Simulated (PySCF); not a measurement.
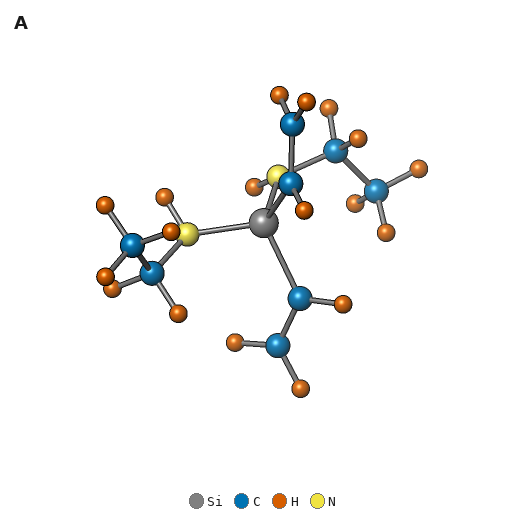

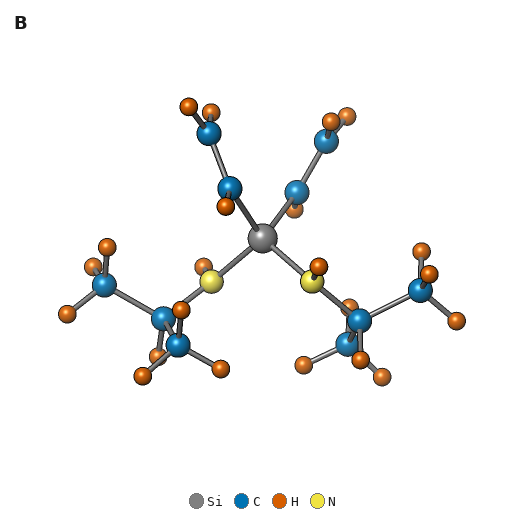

Two related species, optimised with PBE0-D3(BJ)/def2-SVP; properties computed with PySCF 2.14.0. Both: charge 0, singlet.

What are A and B?

Answer. A is Si(vinyl)2(NHEt)2 (C=C[Si](C=C)(NCC)NCC), B is Si(vinyl)2(NHiPr)2 (C=C[Si](C=C)(NC(C)C)NC(C)C).

Compare them. With CAM-B3LYP/def2-SVPD: dipole moment (D), HOMO–LUMO gap (eV), HOMO energy (Kohn–Sham orbital) (eV), lowest vertical singlet excitation (eV), mean static polarisability (bohr³). With ωB97X-D/pcSseg-1: shielding of Si (ppm). With PBE0/pcSseg-1: Hirshfeld charge of Si (e), IAO charge of Si (e). With PBE0-D3(BJ)/def2-SVP: mean Si–C length (Å), mean Si–N length (Å).

```csv
quantity,A,B
dipole moment (D),0.25,0.01
HOMO–LUMO gap (eV),8.25,8.35
HOMO energy (Kohn–Sham orbital) (eV),−7.83,−7.65
lowest vertical singlet excitation (eV),5.37,5.56
mean static polarisability (bohr³),137.8,160.9
shielding of Si (ppm),378.7,388.2
Hirshfeld charge of Si (e),0.43,0.42
IAO charge of Si (e),1.23,1.20
mean Si–C length (Å),1.879,1.881
mean Si–N length (Å),1.738,1.736
```

Each is one conformer, and no frequency run is at hand to confirm it as a minimum.

Cost: 8 timed runs behind this (inputs of 29 to 35 atoms) took 61 s to 5.2 min of wall time each (median 1.8 min), on 2 threads of Intel Xeon 6975P-C or Intel Xeon at 2.6 GHz. The hosts were shared, so the times are rough.
